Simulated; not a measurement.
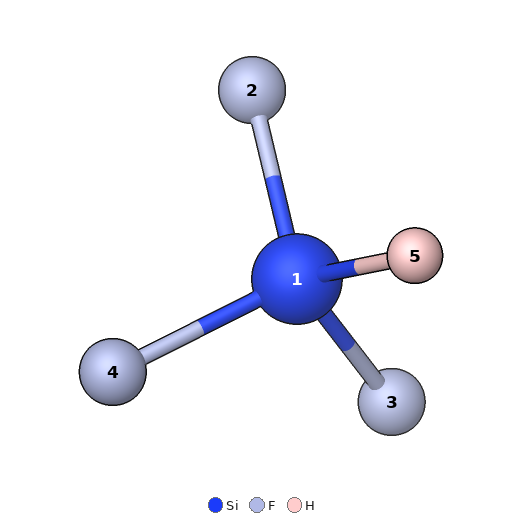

Atoms carry their numbers in the input. The computed structure is the end point of a PBE0-D4/def2-TZVP optimisation.

Give the bond lengths.

| bond | length (Å) |
| --- | --- |
| Si1–F2 | 1.573 |
| Si1–F3 | 1.573 |
| Si1–F4 | 1.573 |
| Si1–H5 | 1.461 |

Timing: the PBE0-D4/def2-TZVP relaxation behind this (5 atoms in its input) took 4.2 s (wall time) on 4 threads of Arm Neoverse V1. The host was shared, and the program was a development build.
